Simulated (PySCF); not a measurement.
**C3H7NSi: density, localisation and related maps**

```xyz
12

C    -2.2173    0.9029    0.1491
C    -1.2319    0.1935    0.6733
Si   -0.0229   -0.8627   -0.3095
N     1.5145   -0.4364    0.3480
C     2.5703    0.0285   -0.1223
H    -2.3901    0.9366   -0.9151
H    -2.9006    1.4859    0.7492
H    -1.1079    0.1991    1.7492
H    -0.2314   -0.6554   -1.7497
H    -0.1295   -2.2809    0.0393
H     3.4163    0.2075    0.5382
H     2.7316    0.2806   -1.1757
```

Geometry: GFN2-xTB.

Theory: PySCF, PBE0/pcSseg-1, SCF density, gas phase, non-relativistic.

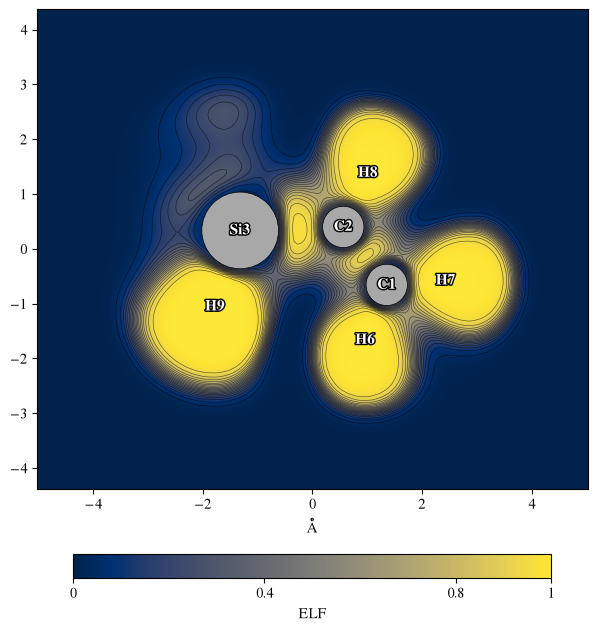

Figure 1. Electron localisation function on the plane of atoms H6, C1 and H7. Grey discs cover the atomic cores.

**What does the map show?**

The plane passes through C, Si and H nuclei.
C–C (1.32 Å): the ELF peaks at about 0.90 between the atoms (a multiple bond).
C–Si (1.88 Å): the ELF peaks at about 0.95 between the atoms, as expected for a shared electron pair.
C–H (1.08 Å): the ELF climbs to about 1 towards the hydrogen, as it does in any bond to H: a covalent bond by its length.
Si–H (1.47 Å): the ELF climbs to about 1 towards the hydrogen.

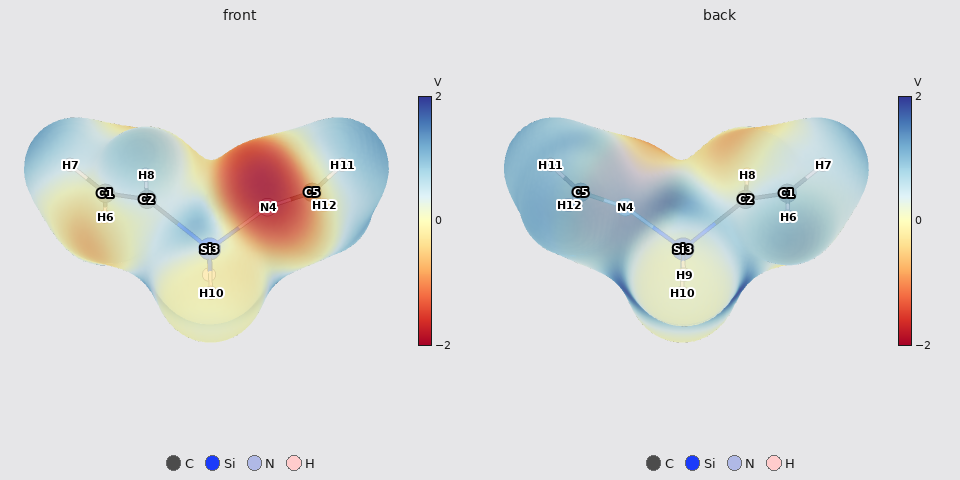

Figure 2. The molecular electrostatic potential painted on the density surface at 0.004 e/bohr³, seen from the front and from behind; the colour scale runs from red (negative) to blue (positive).

**Where is the surface potential most negative and most positive?**

The most negative region (about −1.9 V) lies over N4, the most positive (about +1.7 V) over Si3. N4 is a likely acceptor of a hydrogen bond.

**What dipole moment does the calculation give?**

Its dipole moment is 1.31 D.

The PBE0/pcSseg-1 NMR shielding run behind this (12 atoms in its input) needed 24 s of wall time on one thread of Arm Neoverse N1, with a peak memory of 0.6 GiB. The host was shared, so the time is rough.
